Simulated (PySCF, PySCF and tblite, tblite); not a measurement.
# C5H7BrSi: telling isomers apart by computed NMR, part 3 of 4

PySCF and tblite. Atoms count from 0.

## 17. Averages, isomer D: properties at KT3/pcSseg-1 in chloroform

Job settings and geometry (Å):

```
{"job": {"study": "conf", "smiles": "BrC1=CCC=C[SiH2]1", "search": {"seed": 7167, "n_embed": 45, "ff_keep": 10, "window": 2.5, "nmax": 3, "temps": [250, 298.15, 350], "t_ref": 298.15, "order": 0.002}, "level": {"nmr": {"xc": "KT3", "basis": "pcSseg-1", "solvent": "chloroform"}, "sp": {"xc": "PBE0", "basis": "def2-SVP", "solvent": "chloroform"}}, "kind": "conf"}, "charge": 0, "multiplicity": 1}
Br     0.872425     2.954267    -1.410851
C      0.356095     1.279585    -0.615797
C     -0.919463     0.925843    -0.656769
C     -1.488150    -0.335639    -0.091456
C     -0.577290    -1.306775     0.586345
C      0.734051    -1.196687     0.763267
Si     1.733643     0.268027     0.168668
H     -1.659834     1.564709    -1.127466
H     -2.003676    -0.864145    -0.904627
H     -2.278580    -0.058079     0.618828
H     -1.102549    -2.182854     0.955718
H      1.247630    -1.996682     1.278789
H      2.351453     1.030911     1.258938
H      2.733568    -0.082953    -0.845753
```

The log of the run:

```text
conformer  sym    E(xTB)   E(DFT)   G(298.15 K)  weight  dipole/D
    1     Cs      0.000    0.000    0.000   1.0000    3.430

mean shielding (ppm) by class
class atoms           250 K   298.15 K      350 K
  0 Br 0           1953.343   1953.343   1953.343
  1 C  1             58.455     58.455     58.455
  2 C  2             40.893     40.893     40.893
  3 C  3            142.702    142.702    142.702
  4 C  4             41.197     41.197     41.197
  5 C  5             72.115     72.115     72.115
  6 Si 6            432.434    432.434    432.434
  7 H  7             24.657     24.657     24.657
  8 H  8,9           28.114     28.114     28.114
  9 H  10            24.767     24.767     24.767
 10 H  11            25.856     25.856     25.856
 11 H  12,13          27.14      27.14      27.14
```

The search (ETKDG and KDG, MMFF94s, GFN2-xTB) embedded 45 structures, kept 1 distinct ones after the force field and 1 after xTB; 1 was carried on (window 2.5 kcal/mol at the search's own energies). Energies: PBE0/def2-SVP in chloroform with D3(BJ).

Conformer by conformer (298 K):

| no. | group | mirror pair | ΔE xTB | ΔE DFT | ΔG | weight (%) | μ (D) | A, B, C (GHz) |
| --- | --- | --- | --- | --- | --- | --- | --- | --- |
| 1 | Cs | no | 0.00 | 0.00 | 0.00 | 100.0 | 3.43 | 3.18, 0.83, 0.67 |

Energies in kcal/mol. ΔG holds xTB vibrations and rotation, symmetry numbers and mirror pairs.

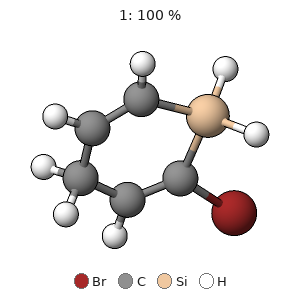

The one conformer.

Shifts against references run at the same level (13C TMS 185.3, 1H TMS 31.75, 29Si TMS 361.5 ppm of shielding), by class of atoms, at 298 K:

| atoms | environment | average |
| --- | --- | --- |
| C2 | alkene CH | 144.4 |
| C4 | alkene CH | 144.1 |
| C1 | fully substituted alkene carbon | 126.8 |
| C5 | alkene CH | 113.2 |
| C3 | allylic sp3 CH2 | 42.6 |
| H7 | hydrogen on an alkene CH | 7.09 |
| H10 | hydrogen on an alkene CH | 6.98 |
| H11 | hydrogen on an alkene CH | 5.89 |
| H12, H13 | hydrogen on a silicon bonded to 2 C, in a 6-membered ring | 4.61 |
| H8, H9 | hydrogen on an allylic sp3 CH2 | 3.63 |
| Br0 | bromine bonded to C | 1953 (σ) |
| Si6 | silicon bonded to 2 C, 2 H, in a 6-membered ring | -70.9 |

Effective distances for nuclear Overhauser effects, ⟨r⁻⁶⟩^(−1/6) over all pairs of two classes (Å): H10···H11 2.38; H8···H10 2.45; H7···H8 2.46; H11···H12 3.22.

## 18. GFN2-xTB relaxation, isomer E, conformer 1

Job settings and geometry (Å):

```
{"job": {"xc": "GFN2-xTB", "basis": "xTB", "kind": "relax"}, "charge": 0, "multiplicity": 1}
C      2.172200     0.224800    -0.048000
C      0.683200     0.021700     0.001000
C      0.077700    -1.069600     0.525100
Si    -1.805700    -0.904100     0.380400
C     -1.525100     0.760600    -0.413900
Br    -2.935900     1.811100    -0.980400
C     -0.210000     1.044700    -0.521600
H      2.501700     0.349700    -1.079700
H      2.451700     1.122500     0.513000
H      2.702900    -0.620900     0.388500
H      0.524800    -1.938900     0.960300
H     -2.375100    -1.933100    -0.530000
H     -2.445500    -0.822900     1.738400
H      0.182400     1.953900    -0.955300
```

The log of the run:

```text
step      E/eV     max force
  0    -544.96097    1.305
  1    -545.02015    0.641
  2    -545.05008    0.404
  3    -545.06180    0.363
  4    -545.07111    0.379
  5    -545.08715    0.375
  6    -545.09825    0.251
  7    -545.10363    0.135
  8    -545.10564    0.115
  9    -545.10694    0.123
 10    -545.10798    0.101
 11    -545.10854    0.046
 12    -545.10880    0.049
 13    -545.10904    0.043
 14    -545.10929    0.044
 15    -545.10947    0.034
 16    -545.10947    0.034
 17    -545.10954    0.024
 18    -545.10973    0.025
 19    -545.10980    0.028
 20    -545.10991    0.025
 21    -545.10999    0.033
 22    -545.11010    0.035
 23    -545.11019    0.034
 24    -545.11025    0.024
 25    -545.11030    0.016
 26    -545.11034    0.018
 27    -545.11038    0.014
 28    -545.11040    0.010
 29    -545.11041    0.009
 30    -545.11042    0.010
 31    -545.11043    0.009
 32    -545.11044    0.008
 33    -545.11044    0.005
 34    -545.11044    0.003
```

The energy fell by 0.149 eV, and the atoms moved 0.06 Å (root mean square).

## 19. Shieldings, isomer E, conformer 1: KT3/pcSseg-1 in chloroform

Job settings and geometry (Å):

```
{"job": {"xc": "KT3", "basis": "pcSseg-1", "solvent": "chloroform", "kind": "nmr", "pop": false}, "charge": 0, "multiplicity": 1}
C      2.149844     0.229212    -0.047869
C      0.678431    -0.008096     0.022689
C      0.082718    -1.098111     0.537719
Si    -1.785105    -0.963441     0.415872
C     -1.521390     0.732246    -0.407058
Br    -2.875636     1.907619    -1.023853
C     -0.220174     1.016877    -0.506981
H      2.458802     0.366049    -1.084258
H      2.409685     1.137014     0.496787
H      2.699988    -0.606686     0.376752
H      0.655393    -1.910378     0.953206
H     -2.426728    -1.898937    -0.504656
H     -2.491110    -0.825025     1.687202
H      0.184603     1.921184    -0.937719
```

The log of the run:

```text
coarse grid: 56952 points
cycle   1  E = -3072.6574796245  dE = -4.352e-01  |g| = 6.921e-01  |ddm| = 3.795e+00
cycle   2  E = -3072.5202135476  dE =  1.373e-01  |g| = 8.410e-01  |ddm| = 1.541e+00
cycle   3  E = -3072.7133520001  dE = -1.931e-01  |g| = 2.899e-01  |ddm| = 1.356e+00
cycle   4  E = -3072.7319294499  dE = -1.858e-02  |g| = 1.705e-01  |ddm| = 4.652e-01
cycle   5  E = -3072.7397238295  dE = -7.794e-03  |g| = 3.961e-02  |ddm| = 1.807e-01
cycle   6  E = -3072.7401248209  dE = -4.010e-04  |g| = 1.101e-02  |ddm| = 4.985e-02
cycle   7  E = -3072.7401471199  dE = -2.230e-05  |g| = 2.542e-03  |ddm| = 1.050e-02
cycle   8  E = -3072.7401486934  dE = -1.574e-06  |g| = 1.061e-03  |ddm| = 3.973e-03
final grid: 118648 points
cycle   9  E = -3072.7401190787  dE =  5.442e-07  |g| = 1.802e-03  |ddm| = 3.448e-03
cycle  10  E = -3072.7401164885  dE =  2.590e-06  |g| = 3.576e-03  |ddm| = 5.064e-03
cycle  11  E = -3072.7401198688  dE = -3.380e-06  |g| = 5.225e-04  |ddm| = 3.450e-03
cycle  12  E = -3072.7401199362  dE = -6.740e-08  |g| = 9.925e-05  |ddm| = 5.476e-04
cycle  13  E = -3072.7401199382  dE = -2.018e-09  |g| = 1.504e-05  |ddm| = 1.081e-04
cycle  14  E = -3072.7401199382  dE = -8.049e-11  |g| = 5.476e-06  |ddm| = 2.246e-05
converged SCF energy = -3072.7401199382

GIAO shielding tensors (ppm)
atom      isotropic    diamagn.    paramagn.     s11        s22        s33       span
  0 C      159.355     246.761     -87.406    145.152    148.137    184.777     39.625
  1 C       28.723     260.283    -231.560    -77.220     29.482    133.906    211.127
  2 C       73.609     255.861    -182.252     -4.726     74.794    150.758    155.484
  3 Si     407.315     883.697    -476.381    356.923    402.316    462.707    105.783
  4 C       47.565     258.818    -211.253    -31.339     59.382    114.652    145.991
  5 Br    2046.298    3126.403   -1080.105   1438.898   1955.188   2744.808   1305.910
  6 C       38.834     249.944    -211.110    -61.434     62.275    115.661    177.095
  7 H       29.446      28.647       0.799     25.874     27.859     34.603      8.729
  8 H       29.444      28.649       0.795     25.877     27.853     34.604      8.727
  9 H       29.616      29.375       0.241     25.730     28.916     34.203      8.473
 10 H       26.348      32.910      -6.562     25.133     26.451     27.459      2.327
 11 H       27.269      28.630      -1.361     23.906     25.644     32.258      8.352
 12 H       27.271      28.636      -1.365     23.911     25.644     32.259      8.348
 13 H       24.781      33.153      -8.373     21.261     22.967     30.115      8.854
```

Run time: 16 s. Hardware: 1 thread of Arm Neoverse V2, shared host.

In short: HOMO -5.44 eV, LUMO -2.38 eV; dipole 2.35 D.

## 20. Single-point energy, isomer E, conformer 1: PBE0/def2-SVP in chloroform

Changed since step 19:

```diff
@@ -1,2 +1,2 @@
-{"job": {"xc": "KT3", "basis": "pcSseg-1", "solvent": "chloroform", "kind": "nmr", "pop": false}, "charge": 0, "multiplicity": 1}
+{"job": {"xc": "PBE0", "basis": "def2-SVP", "solvent": "chloroform", "kind": "sp"}, "charge": 0, "multiplicity": 1}
 C      2.149844     0.229212    -0.047869
```

The log of the run:

```text
coarse grid: 56952 points
cycle   1  E = -3057.1233372349  dE = -2.132e-01  |g| = 3.713e-01  |ddm| = 4.169e+00
cycle   2  E = -3057.1068890876  dE =  1.645e-02  |g| = 4.360e-01  |ddm| = 8.935e-01
cycle   3  E = -3057.1593186291  dE = -5.243e-02  |g| = 8.796e-02  |ddm| = 5.742e-01
cycle   4  E = -3057.1612241008  dE = -1.905e-03  |g| = 3.532e-02  |ddm| = 1.257e-01
cycle   5  E = -3057.1615414976  dE = -3.174e-04  |g| = 8.574e-03  |ddm| = 4.301e-02
cycle   6  E = -3057.1615611767  dE = -1.968e-05  |g| = 2.912e-03  |ddm| = 1.347e-02
cycle   7  E = -3057.1615628555  dE = -1.679e-06  |g| = 9.075e-04  |ddm| = 3.455e-03
final grid: 118648 points
cycle   8  E = -3057.1615483168  dE =  3.537e-07  |g| = 1.504e-03  |ddm| = 2.794e-03
cycle   9  E = -3057.1615470726  dE =  1.244e-06  |g| = 2.638e-03  |ddm| = 4.079e-03
cycle  10  E = -3057.1615489056  dE = -1.833e-06  |g| = 1.040e-04  |ddm| = 2.618e-03
cycle  11  E = -3057.1615489078  dE = -2.212e-09  |g| = 1.353e-05  |ddm| = 1.128e-04
cycle  12  E = -3057.1615489078  dE = -4.684e-11  |g| = 6.990e-06  |ddm| = 2.035e-05
converged SCF energy = -3057.1615489078
```

Run time: 7.9 s. Hardware: 1 thread of Arm Neoverse V2, shared host.

In short: HOMO -6.43 eV, LUMO -1.50 eV; dipole 2.43 D.

## 21. Boltzmann average, isomer E: properties at KT3/pcSseg-1 in chloroform

Job settings and geometry (Å):

```
{"job": {"study": "conf", "smiles": "CC1=C[SiH2]C(Br)=C1", "search": {"seed": 7167, "n_embed": 45, "ff_keep": 10, "window": 2.5, "nmax": 3, "temps": [250, 298.15, 350], "t_ref": 298.15, "order": 0.002}, "level": {"nmr": {"xc": "KT3", "basis": "pcSseg-1", "solvent": "chloroform"}, "sp": {"xc": "PBE0", "basis": "def2-SVP", "solvent": "chloroform"}}, "kind": "conf"}, "charge": 0, "multiplicity": 1}
C      2.149844     0.229212    -0.047869
C      0.678431    -0.008096     0.022689
C      0.082718    -1.098111     0.537719
Si    -1.785105    -0.963441     0.415872
C     -1.521390     0.732246    -0.407058
Br    -2.875636     1.907619    -1.023853
C     -0.220174     1.016877    -0.506981
H      2.458802     0.366049    -1.084258
H      2.409685     1.137014     0.496787
H      2.699988    -0.606686     0.376752
H      0.655393    -1.910378     0.953206
H     -2.426728    -1.898937    -0.504656
H     -2.491110    -0.825025     1.687202
H      0.184603     1.921184    -0.937719
```

The log of the run:

```text
conformer  sym    E(xTB)   E(DFT)   G(298.15 K)  weight  dipole/D
    1     Cs      0.000    0.000    0.000   1.0000    2.426

mean shielding (ppm) by class
class atoms           250 K   298.15 K      350 K
  0 C  0            159.355    159.355    159.355
  1 C  1             28.723     28.723     28.723
  2 C  2             73.609     73.609     73.609
  3 Si 3            407.315    407.315    407.315
  4 C  4             47.565     47.565     47.565
  5 Br 5           2046.298   2046.298   2046.298
  6 C  6             38.834     38.834     38.834
  7 H  7,8,9         29.502     29.502     29.502
  8 H  10            26.348     26.348     26.348
  9 H  11,12          27.27      27.27      27.27
 10 H  13            24.781     24.781     24.781
```

The search (ETKDG and KDG, MMFF94s, GFN2-xTB) embedded 45 structures, kept 1 distinct ones after the force field and 1 after xTB; 1 was carried on (window 2.5 kcal/mol at the search's own energies). Energies: PBE0/def2-SVP in chloroform with D3(BJ).

Conformer by conformer (298 K):

| no. | group | mirror pair | ΔE xTB | ΔE DFT | ΔG | weight (%) | μ (D) | A, B, C (GHz) |
| --- | --- | --- | --- | --- | --- | --- | --- | --- |
| 1 | Cs | no | 0.00 | 0.00 | 0.00 | 100.0 | 2.43 | 2.89, 0.79, 0.63 |

Energies in kcal/mol. ΔG holds xTB vibrations and rotation, symmetry numbers and mirror pairs.

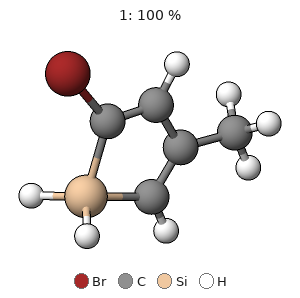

The one conformer.

Shifts against references run at the same level (13C TMS 185.3, 1H TMS 31.75, 29Si TMS 361.5 ppm of shielding), by class of atoms, at 298 K:

| atoms | environment | average |
| --- | --- | --- |
| C1 | fully substituted alkene carbon | 156.6 |
| C6 | alkene CH | 146.5 |
| C4 | fully substituted alkene carbon | 137.7 |
| C2 | alkene CH | 111.7 |
| C0 | allylic methyl carbon | 25.9 |
| H13 | hydrogen on an alkene CH | 6.96 |
| H10 | hydrogen on an alkene CH | 5.40 |
| H11, H12 | hydrogen on a silicon bonded to 2 C, in a 5-membered ring | 4.48 |
| H7, H8, H9 | hydrogen on an allylic methyl carbon | 2.24 |
| Si3 | silicon bonded to 2 C, 2 H, in a 5-membered ring | -45.8 |
| Br5 | bromine bonded to C | 2046 (σ) |

Effective distances for nuclear Overhauser effects, ⟨r⁻⁶⟩^(−1/6) over all pairs of two classes (Å): H7···H10 2.89; H7···H13 2.92; H10···H11 3.41.

## 22. Shieldings, isomer A, conformer 1: BP86/pcSseg-1 in acetone

Job settings and geometry (Å):

```
{"job": {"xc": "BP86", "basis": "pcSseg-1", "solvent": "acetone", "kind": "nmr", "pop": false}, "charge": 0, "multiplicity": 1}
Br     3.377113     0.219960    -0.931893
C      1.525826     0.006714    -0.411321
C      0.855700    -1.075539    -0.801316
Si    -0.927550    -1.313192    -0.275399
C     -1.409832     0.415462     0.363146
C     -0.249622     1.262886     0.759357
C      1.023900     1.091508     0.401482
H      1.352526    -1.824732    -1.398992
H     -1.756914    -1.692827    -1.423395
H     -1.018228    -2.327983     0.783101
H     -2.104420     0.355855     1.202603
H     -1.949185     0.958826    -0.419417
H     -0.489415     2.124531     1.370826
H      1.760709     1.812988     0.726871
```

The log of the run:

```text
coarse grid: 56952 points
cycle   1  E = -3058.2722514836  dE = -4.774e-01  |g| = 9.977e-01  |ddm| = 3.860e+00
cycle   2  E = -3058.1222736864  dE =  1.500e-01  |g| = 1.060e+00  |ddm| = 1.382e+00
cycle   3  E = -3058.3233209828  dE = -2.010e-01  |g| = 4.149e-01  |ddm| = 1.300e+00
cycle   4  E = -3058.3642633690  dE = -4.094e-02  |g| = 1.589e-01  |ddm| = 5.035e-01
cycle   5  E = -3058.3707933984  dE = -6.530e-03  |g| = 4.698e-02  |ddm| = 1.905e-01
cycle   6  E = -3058.3713435320  dE = -5.501e-04  |g| = 1.590e-02  |ddm| = 5.178e-02
cycle   7  E = -3058.3714060144  dE = -6.248e-05  |g| = 3.790e-03  |ddm| = 1.492e-02
cycle   8  E = -3058.3714081360  dE = -2.122e-06  |g| = 2.366e-03  |ddm| = 5.123e-03
final grid: 118648 points
cycle   9  E = -3058.3713919431  dE =  8.396e-06  |g| = 6.024e-03  |ddm| = 7.809e-03
cycle  10  E = -3058.3713330531  dE =  5.889e-05  |g| = 1.572e-02  |ddm| = 1.916e-02
cycle  11  E = -3058.3714018821  dE = -6.883e-05  |g| = 5.236e-04  |ddm| = 1.385e-02
cycle  12  E = -3058.3714019464  dE = -6.431e-08  |g| = 1.118e-04  |ddm| = 4.895e-04
cycle  13  E = -3058.3714019498  dE = -3.340e-09  |g| = 2.522e-05  |ddm| = 1.244e-04
cycle  14  E = -3058.3714019499  dE = -1.510e-10  |g| = 6.408e-06  |ddm| = 2.973e-05
converged SCF energy = -3058.3714019499

GIAO shielding tensors (ppm)
atom      isotropic    diamagn.    paramagn.     s11        s22        s33       span
  0 Br    1691.299    3122.313   -1431.014   1019.137   1227.853   2826.907   1807.770
  1 C       27.296     254.383    -227.087    -69.174     68.511     82.551    151.725
  2 C       59.979     257.730    -197.752    -36.716     66.374    150.277    186.993
  3 Si     388.559     881.331    -492.772    366.872    375.765    423.041     56.169
  4 C      172.955     254.272     -81.317    147.892    182.123    188.850     40.958
  5 C       39.118     255.649    -216.531    -65.279     33.221    149.411    214.690
  6 C       48.281     252.239    -203.957    -48.353     68.487    124.710    173.063
  7 H       25.343      29.447      -4.104     22.708     23.008     30.312      7.604
  8 H       27.009      28.718      -1.710     24.306     24.987     31.732      7.427
  9 H       26.887      28.697      -1.810     23.514     25.021     32.126      8.612
 10 H       29.664      29.293       0.371     25.733     27.682     35.578      9.845
 11 H       29.605      29.582       0.023     25.292     27.163     36.361     11.069
 12 H       25.054      29.885      -4.831     22.362     24.818     27.981      5.618
 13 H       25.636      30.286      -4.651     22.099     23.852     30.955      8.856
```

Run time: 16 s. Hardware: 1 thread of Arm Neoverse V2, shared host.

This run: HOMO -5.79 eV, LUMO -2.42 eV; dipole 3.14 D.

## 23. Boltzmann average, isomer A: properties at BP86/pcSseg-1 in acetone

Job settings and geometry (Å):

```
{"job": {"study": "conf", "smiles": "BrC1=C[SiH2]CC=C1", "search": {"seed": 7167, "n_embed": 45, "ff_keep": 10, "window": 2.5, "nmax": 3, "temps": [250, 298.15, 350], "t_ref": 298.15, "order": 0.002}, "level": {"nmr": {"xc": "BP86", "basis": "pcSseg-1", "solvent": "acetone"}, "change": "BP86/pcSseg-1; solvent acetone"}, "kind": "conf"}, "charge": 0, "multiplicity": 1}
Br     3.377113     0.219960    -0.931893
C      1.525826     0.006714    -0.411321
C      0.855700    -1.075539    -0.801316
Si    -0.927550    -1.313192    -0.275399
C     -1.409832     0.415462     0.363146
C     -0.249622     1.262886     0.759357
C      1.023900     1.091508     0.401482
H      1.352526    -1.824732    -1.398992
H     -1.756914    -1.692827    -1.423395
H     -1.018228    -2.327983     0.783101
H     -2.104420     0.355855     1.202603
H     -1.949185     0.958826    -0.419417
H     -0.489415     2.124531     1.370826
H      1.760709     1.812988     0.726871
```

The log of the run:

```text
conformer  sym    E(xTB)   E(DFT)   G(298.15 K)  weight  dipole/D
    1     C1      0.000    0.000    0.000   1.0000    3.136

mean shielding (ppm) by class
class atoms           250 K   298.15 K      350 K
  0 Br 0           1691.299   1691.299   1691.299
  1 C  1             27.296     27.296     27.296
  2 C  2             59.979     59.979     59.979
  3 Si 3            388.559    388.559    388.559
  4 C  4            172.955    172.955    172.955
  5 C  5             39.117     39.117     39.117
  6 C  6             48.281     48.281     48.281
  7 H  7             25.343     25.343     25.343
  8 H  8,9           26.948     26.948     26.948
  9 H  10,11         29.635     29.635     29.635
 10 H  12            25.054     25.054     25.054
 11 H  13            25.636     25.636     25.636
```

Against the first level, at 298 K (shieldings, ppm; largest changes first):

| atoms | KT3/pcSseg-1 in chloroform | BP86/pcSseg-1 in acetone | change |
| --- | --- | --- | --- |
| Br0 | 1739 | 1691 | -48 |
| Si3 | 418.7 | 388.6 | -30.1 |
| C5 | 53.0 | 39.1 | -13.9 |
| C1 | 40.8 | 27.3 | -13.5 |
| C2 | 71.4 | 60.0 | -11.5 |
| C6 | 59.3 | 48.3 | -11.0 |
| C4 | 175.3 | 173.0 | -2.3 |
| H12 | 25.38 | 25.05 | -0.33 |
| H7 | 25.66 | 25.34 | -0.31 |
| H13 | 25.92 | 25.64 | -0.28 |

Weights: from PBE0/def2-SVP in chloroform energies 1: 100 %; from BP86/pcSseg-1 in acetone energies 1: 100 % (with a dispersion term where the level has one and the same thermal terms, so they don't follow from the SCF energies alone).

(Part 3 of 4 ends here.)
